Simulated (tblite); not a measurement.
Geometry relaxation, with input and output: C7H16O (part 1 of 2)

The run: geometry relaxation of C7H16O. Method and program: GFN2-xTB geometry optimisation, gas phase (tblite 0.8.0).

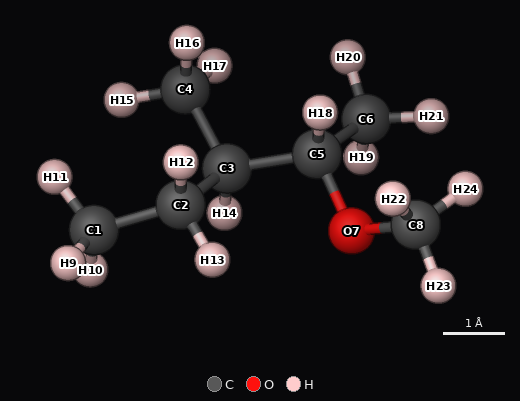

**Figure 1.** The structure as given in the input (ball-and-stick view, seen at a tilt; atoms are numbered from 1 in the order of the input). Bond lengths as drawn: C–C 1.51 to 1.55 Å, C–H 1.08 to 1.11 Å and C–O 1.43 Å.

Input
```
{"job": {"xc": "GFN2-xTB", "basis": "xTB", "kind": "relax"}, "charge": 0, "multiplicity": 1}
C     -2.547800    -1.179900     0.880700
C     -1.161700    -0.577500     0.957200
C     -0.587100    -0.093600    -0.386900
C     -1.466800     1.036000    -0.983300
C      0.882500     0.352700    -0.214900
C      1.508700     0.824300    -1.536700
O      1.628400    -0.775600     0.248000
C      2.749500    -0.417400     1.061800
H     -2.825800    -1.627900     1.843700
H     -2.610100    -1.960500     0.122300
H     -3.309600    -0.417100     0.650200
H     -1.165600     0.240300     1.691000
H     -0.503200    -1.354100     1.389200
H     -0.616600    -0.944300    -1.084100
H     -2.507400     0.716000    -1.097800
H     -1.461100     1.913500    -0.316100
H     -1.118900     1.331300    -1.965100
H      0.927700     1.160100     0.516400
H      1.417500     0.058800    -2.302300
H      1.062000     1.751200    -1.890900
H      2.581700     1.020900    -1.410300
H      2.408700     0.108200     1.957600
H      3.256100    -1.333200     1.377600
H      3.447100     0.187600     0.500200
```

The first line tells a small driver script what to run in tblite; the rest is the geometry in Å.

Run on 1 CPU thread, shared host.

Launch command:
```bash
OMP_NUM_THREADS=1 python <driver script> task.json out
```

Log
```
step      E/eV     max force
  0    -740.43978    0.925
  1    -740.48613    0.290
  2    -740.49468    0.261
  3    -740.50622    0.214
  4    -740.51296    0.195
  5    -740.51815    0.132
  6    -740.52088    0.128
  7    -740.52273    0.104
  8    -740.52386    0.063
  9    -740.52464    0.054
 10    -740.52534    0.069
 11    -740.52610    0.072
 12    -740.52682    0.056
 13    -740.52736    0.046
 14    -740.52769    0.033
 15    -740.52769    0.033
 16    -740.52781    0.025
 17    -740.52807    0.020
 18    -740.52813    0.019
 19    -740.52828    0.020
 20    -740.52837    0.023
 21    -740.52850    0.032
 22    -740.52865    0.035
 23    -740.52888    0.032
 24    -740.52917    0.045
 25    -740.52953    0.048
 26    -740.52989    0.044
 27    -740.53026    0.043
 28    -740.53064    0.043
 29    -740.53104    0.040
 30    -740.53144    0.046
 31    -740.53177    0.038
 32    -740.53200    0.026
 33    -740.53215    0.027
 34    -740.53229    0.027
 35    -740.53245    0.027
 36    -740.53266    0.036
 37    -740.53290    0.029
 38    -740.53310    0.028
 39    -740.53326    0.025
 40    -740.53341    0.027
 41    -740.53357    0.025
 42    -740.53371    0.023
 43    -740.53381    0.021
 44    -740.53390    0.023
 45    -740.53402    0.026
 46    -740.53416    0.029
 47    -740.53430    0.022
 48    -740.53442    0.021
 49    -740.53452    0.021
 50    -740.53462    0.020
 51    -740.53471    0.019
 52    -740.53478    0.017
 53    -740.53483    0.018
 54    -740.53489    0.018
 55    -740.53497    0.019
 56    -740.53505    0.026
 57    -740.53515    0.029
 58    -740.53527    0.026
 59    -740.53544    0.031
 60    -740.53566    0.037
 61    -740.53590    0.034
 62    -740.53611    0.029
 63    -740.53628    0.027
 64    -740.53645    0.033
 65    -740.53665    0.044
 66    -740.53690    0.047
 67    -740.53716    0.039
 68    -740.53740    0.054
 69    -740.53765    0.051
 70    -740.53797    0.034
 71    -740.53818    0.034
 72    -740.53843    0.030
 73    -740.53858    0.027
 74    -740.53867    0.022
 75    -740.53873    0.017
 76    -740.53878    0.013
 77    -740.53882    0.011
 78    -740.53885    0.012
 79    -740.53888    0.010
 80    -740.53890    0.012
 81    -740.53893    0.013
 82    -740.53896    0.013
 83    -740.53899    0.014
 84    -740.53902    0.011
 85    -740.53904    0.011
 86    -740.53905    0.010
 87    -740.53907    0.011
 88    -740.53908    0.008
 89    -740.53909    0.005
 90    -740.53910    0.004
 91    -740.53910    0.004
 92    -740.53911    0.006
 93    -740.53912    0.006
 94    -740.53912    0.006
 95    -740.53913    0.005
 96    -740.53914    0.006
 97    -740.53915    0.006
 98    -740.53916    0.006
 99    -740.53917    0.007
100    -740.53918    0.007
101    -740.53919    0.008
102    -740.53920    0.008
103    -740.53921    0.007
104    -740.53922    0.006
105    -740.53923    0.006
106    -740.53924    0.005
107    -740.53925    0.005
108    -740.53925    0.004
109    -740.53925    0.003
```

Trajectory as extended XYZ (Å, eV, eV/Å), 12 frames, from step=0 to step=109
```
24
Properties=species:S:1:pos:R:3:forces:R:3 step=0 energy=-740.43978
C    -2.5478   -1.1799    0.8807   -0.7850   0.1150   0.0150
C    -1.1617   -0.5775    0.9572    0.5410  -0.1830   0.5050
C    -0.5871   -0.0936   -0.3869   -0.5770   0.1390  -0.1550
C    -1.4668    1.0360   -0.9833    0.0620  -0.0470   0.5500
C     0.8825    0.3527   -0.2149    0.0780  -0.5010  -0.6160
C     1.5087    0.8243   -1.5367    0.2820   0.3020  -0.0300
O     1.6284   -0.7756    0.2480    0.4070   0.2620   0.6530
C     2.7495   -0.4174    1.0618   -0.7250  -0.5330  -0.2140
H    -2.8258   -1.6279    1.8437    0.1300   0.1330  -0.2400
H    -2.6101   -1.9605    0.1223    0.0820   0.0790   0.0290
H    -3.3096   -0.4171    0.6502    0.2910  -0.2990   0.0590
H    -1.1656    0.2403    1.6910   -0.0330   0.0390  -0.2420
H    -0.5032   -1.3541    1.3892   -0.0080   0.3030  -0.3830
H    -0.6166   -0.9443   -1.0841    0.1490   0.1400   0.1200
H    -2.5074    0.7160   -1.0978    0.3140  -0.0640   0.1060
H    -1.4611    1.9135   -0.3161    0.0600  -0.3220  -0.2850
H    -1.1189    1.3313   -1.9651    0.0990   0.0330  -0.0300
H     0.9277    1.1601    0.5164    0.0120   0.1580   0.2210
H     1.4175    0.0588   -2.3023   -0.1360  -0.0370   0.0510
H     1.0620    1.7512   -1.8909   -0.0550  -0.0880   0.0480
H     2.5817    1.0209   -1.4103   -0.2740  -0.0830   0.1050
H     2.4087    0.1082    1.9576    0.0380   0.1480   0.0140
H     3.2561   -1.3332    1.3776   -0.2190   0.0000  -0.1910
H     3.4471    0.1876    0.5002    0.2670   0.3050  -0.0910
24
Properties=species:S:1:pos:R:3:forces:R:3 step=9 energy=-740.52464
C    -2.5522   -1.1753    0.8802    0.0160  -0.0050  -0.0090
C    -1.1506   -0.5751    0.9601   -0.0220  -0.0160   0.0100
C    -0.5961   -0.0962   -0.3900   -0.0160  -0.0120   0.0220
C    -1.4528    1.0285   -0.9676    0.0160  -0.0280  -0.0090
C     0.8749    0.3427   -0.2244   -0.0200   0.0190  -0.0100
C     1.5037    0.8228   -1.5357    0.0030   0.0200  -0.0160
O     1.6105   -0.7661    0.2802   -0.0420   0.0100   0.0210
C     2.7233   -0.4169    1.0569    0.0020  -0.0040   0.0020
H    -2.8220   -1.6213    1.8362    0.0360   0.0100  -0.0210
H    -2.5960   -1.9512    0.1187    0.0210   0.0040   0.0040
H    -3.3003   -0.4210    0.6466    0.0320  -0.0010  -0.0030
H    -1.1628    0.2609    1.6648    0.0290   0.0040  -0.0230
H    -0.4670   -1.3331    1.3448    0.0100   0.0150   0.0240
H    -0.6062   -0.9470   -1.0799    0.0130   0.0260   0.0000
H    -2.4798    0.6894   -1.0730    0.0180   0.0420  -0.0070
H    -1.4391    1.8999   -0.3136    0.0150  -0.0480  -0.0200
H    -1.0978    1.3232   -1.9509   -0.0330   0.0110   0.0050
H     0.9189    1.1602    0.5148   -0.0400   0.0050  -0.0150
H     1.3971    0.0599   -2.3029   -0.0240  -0.0070   0.0220
H     1.0478    1.7453   -1.8781   -0.0190   0.0260   0.0090
H     2.5645    1.0107   -1.3870    0.0200  -0.0140  -0.0020
H     2.4219    0.1312    1.9600   -0.0010  -0.0240   0.0080
H     3.2037   -1.3513    1.3403   -0.0010  -0.0060   0.0310
H     3.4447    0.1997    0.5069   -0.0130  -0.0260  -0.0250
24
Properties=species:S:1:pos:R:3:forces:R:3 step=19 energy=-740.52828
C    -2.5426   -1.1765    0.8791   -0.0010  -0.0070  -0.0020
C    -1.1445   -0.5740    0.9591   -0.0080   0.0000   0.0000
C    -0.5968   -0.0991   -0.3940   -0.0050   0.0030   0.0080
C    -1.4530    1.0256   -0.9706    0.0070  -0.0070  -0.0040
C     0.8693    0.3468   -0.2226    0.0010   0.0080  -0.0050
C     1.5005    0.8253   -1.5328    0.0020   0.0060  -0.0100
O     1.5964   -0.7630    0.2911    0.0000   0.0100   0.0000
C     2.7171   -0.4210    1.0597   -0.0020  -0.0030   0.0000
H    -2.8109   -1.6226    1.8344    0.0080  -0.0010  -0.0010
H    -2.5829   -1.9514    0.1170    0.0120  -0.0100   0.0000
H    -3.2886   -0.4217    0.6432    0.0020  -0.0050   0.0040
H    -1.1551    0.2682    1.6561    0.0050  -0.0020  -0.0060
H    -0.4581   -1.3265    1.3500    0.0030   0.0150   0.0010
H    -0.5994   -0.9496   -1.0837   -0.0070   0.0140   0.0060
H    -2.4830    0.6967   -1.0735    0.0090   0.0130   0.0060
H    -1.4288    1.8935   -0.3135   -0.0060  -0.0100  -0.0160
H    -1.1027    1.3231   -1.9544   -0.0100  -0.0010  -0.0030
H     0.9020    1.1676    0.5130   -0.0010   0.0000   0.0080
H     1.3823    0.0622   -2.2980   -0.0030   0.0010  -0.0030
H     1.0472    1.7509   -1.8716   -0.0030   0.0120   0.0100
H     2.5635    1.0057   -1.3892    0.0040  -0.0150  -0.0010
H     2.4259    0.1307    1.9636    0.0000  -0.0020   0.0020
H     3.1925   -1.3577    1.3451   -0.0090  -0.0070   0.0150
H     3.4382    0.1864    0.5002    0.0030  -0.0120  -0.0080
24
Properties=species:S:1:pos:R:3:forces:R:3 step=29 energy=-740.53104
C    -2.5245   -1.1928    0.8818   -0.0280  -0.0130   0.0030
C    -1.1409   -0.5599    0.9597   -0.0250  -0.0070   0.0070
C    -0.6011   -0.0852   -0.3962   -0.0010   0.0000   0.0160
C    -1.4604    1.0344   -0.9825    0.0200  -0.0230   0.0160
C     0.8665    0.3561   -0.2203    0.0240   0.0020  -0.0250
C     1.4984    0.8343   -1.5298    0.0130   0.0040  -0.0300
O     1.5866   -0.7596    0.2923   -0.0060  -0.0010   0.0140
C     2.7103   -0.4346    1.0648   -0.0140  -0.0070  -0.0080
H    -2.7860   -1.6405    1.8379    0.0120   0.0010   0.0160
H    -2.5459   -1.9736    0.1249    0.0110  -0.0030  -0.0080
H    -3.2872   -0.4568    0.6409   -0.0030   0.0030  -0.0100
H    -1.1652    0.2853    1.6528   -0.0140   0.0020  -0.0130
H    -0.4400   -1.2971    1.3544   -0.0010   0.0170  -0.0030
H    -0.6052   -0.9381   -1.0833    0.0120   0.0180   0.0150
H    -2.4939    0.7077   -1.0666    0.0360   0.0070   0.0110
H    -1.4283    1.9151   -0.3422    0.0120  -0.0260  -0.0280
H    -1.1217    1.3100   -1.9779   -0.0030   0.0020   0.0390
H     0.9023    1.1739    0.5189   -0.0010  -0.0020  -0.0070
H     1.3486    0.0882   -2.3061   -0.0210  -0.0010  -0.0010
H     1.0679    1.7787   -1.8471    0.0090   0.0050   0.0040
H     2.5695    0.9748   -1.4007   -0.0110   0.0140   0.0240
H     2.4317    0.1440    1.9560   -0.0160   0.0180  -0.0260
H     3.1515   -1.3791    1.3794   -0.0060  -0.0060  -0.0170
H     3.4554    0.1347    0.4964    0.0010  -0.0040   0.0100
24
Properties=species:S:1:pos:R:3:forces:R:3 step=39 energy=-740.53326
C    -2.5138   -1.2106    0.8831   -0.0110  -0.0040   0.0030
C    -1.1452   -0.5469    0.9626    0.0000   0.0060   0.0070
C    -0.6009   -0.0785   -0.3932    0.0100   0.0030   0.0000
C    -1.4561    1.0375   -0.9860   -0.0020  -0.0060   0.0090
C     0.8657    0.3633   -0.2220    0.0190  -0.0050  -0.0100
C     1.4958    0.8450   -1.5313    0.0080   0.0080  -0.0060
O     1.5782   -0.7587    0.2843    0.0040  -0.0090   0.0020
C     2.7000   -0.4467    1.0625    0.0020  -0.0030  -0.0090
H    -2.7659   -1.6533    1.8439   -0.0070  -0.0130   0.0090
H    -2.5122   -1.9981    0.1331   -0.0060  -0.0050  -0.0020
H    -3.2917   -0.4934    0.6342   -0.0070  -0.0010  -0.0240
H    -1.1958    0.3065    1.6431    0.0030   0.0140   0.0060
H    -0.4331   -1.2645    1.3722    0.0060   0.0120   0.0110
H    -0.5979   -0.9353   -1.0747   -0.0170   0.0060   0.0000
H    -2.4916    0.7163   -1.0501   -0.0050   0.0070  -0.0230
H    -1.4117    1.9269   -0.3598    0.0170  -0.0060  -0.0010
H    -1.1238    1.2978   -1.9870   -0.0150   0.0000   0.0130
H     0.9082    1.1789    0.5195   -0.0080  -0.0110  -0.0020
H     1.3179    0.1164   -2.3184    0.0010   0.0060   0.0070
H     1.0908    1.8070   -1.8288   -0.0120   0.0000   0.0030
H     2.5706    0.9558   -1.4048    0.0000   0.0000  -0.0010
H     2.4239    0.1646    1.9326    0.0110  -0.0130  -0.0080
H     3.1081   -1.3975    1.4019    0.0060   0.0170   0.0120
H     3.4687    0.0872    0.4907    0.0030   0.0000   0.0040
```

The GFN2-xTB geometry optimisation behind this (24 atoms in its input) needed 0.71 s of wall time on one thread of Arm Neoverse V1. The machine was shared with other jobs, which can slow a run.
